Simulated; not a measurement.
## Single-point calculation of C2H2

System: C2H2, SMILES C#C.
Method: RPA (PBE)/6-311G**, RKS.

A bond length was changed on purpose from its optimised value.

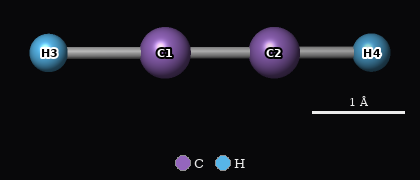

**Figure 1.** The structure as given in the input (ball-and-stick view, seen on its broad side; atoms are numbered from 1 in the order of the input).

The input:
```yaml
crystal:
  periodic: [false, false, false]
  atoms:
    - {symbol: C, position_ang: [0.100164, -0.349235, 0.129106]}
    - {symbol: C, position_ang: [-0.210836, 0.734965, -0.271694]}
    - {symbol: H, position_ang: [0.432200, -1.506500, 0.556900]}
    - {symbol: H, position_ang: [-0.487536, 1.699365, -0.628194]}
basis:
  gaussian:
    orbitals: 6-311G_st__st_.json
hamiltonian:
  xc: pbe
correlation:
  method: rpa
```

Run on 1 thread of Arm Neoverse V2, 24 GiB of memory available, shared host.

Launched with:
```bash
dft run run.yaml --threads 1 --pin off --max-ram 2610MiB --events-out events.jsonl --progress --plain --runs-dir runs
```

Log:
```
Functional definition: PBE
  name "PBE"
  parameter kappa = 0.804
  parameter beta = 0.06672455060314922
  exchange = pbe_x(kappa = kappa, mu = beta*pi^2/3)
  correlation = pbe_c(beta = beta)
390 factors; integrals over basis functions are off by at most 1.4e-3 eV
mean field evaluation 1: about -2095.7353 eV, gradient 4.6e1 eV
mean field evaluation 2: about -2095.7333 eV, gradient 4.6e1 eV
mean field evaluation 4: about -2100.6671 eV, gradient 1.5e1 eV
mean field evaluation 8: about -2101.2722 eV, gradient 5.5e-2 eV
mean field evaluation 16: about -2101.2722 eV, gradient 4.2e-6 eV
mean field -2101.27219509 eV, -77.2203288761 hartree, gradient 4.2e-6 eV, S^2 0.000000; 0 other end points of the search recorded, 0 dependent functions left out
2 core orbitals not correlated: weight in the atoms' cores, before any rotation towards them, 1.000 or more for the frozen orbitals, at most 0.000 for the correlated occupied ones
reference -2089.79557171 eV, -76.7985707460 hartree; 5, 5 occupied and 41, 41 virtual orbitals, 390 factors
Total energy: -2101.71106585 eV, -77.2364570789 hartree
```

Key numbers:

```json
{"quantity": "outcome", "value": "converged"}
{"quantity": "total energy", "value": "−77.236457 hartree"}
{"quantity": "SCF energy", "value": "−77.220330 hartree"}
{"quantity": "correlation energy", "value": "−0.437886 hartree"}
{"quantity": "basis functions", "value": "48"}
{"quantity": "SCF solution under orbital rotations", "value": "stable"}
{"quantity": "wall time", "value": "0.52 s"}
{"quantity": "peak memory", "value": "0.083 GiB"}
```
